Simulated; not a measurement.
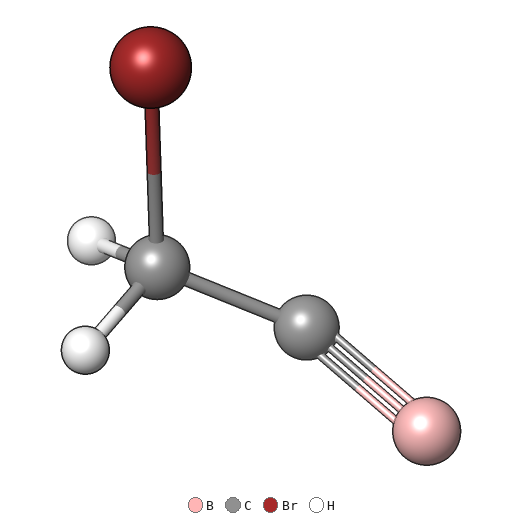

The geometry was computed by an optimisation with PBE0-D4/def2-TZVP. No frequency run is at hand to confirm it as a minimum. Properties computed with RKS PBE0-D4/def2-TZVPP.

Q: Estimate the HOMO energy (Kohn–Sham orbital).

A: −7.21 eV.

Q: Give the LUMO energy (Kohn–Sham orbital) at this level.

A: −5.16 eV.

Timing: the PBE0-D4/def2-TZVPP run behind this (6 atoms in its input) took 3.3 s (wall time) on 2 threads of AMD EPYC 7B13. The host was shared with other jobs. The program was a development build.
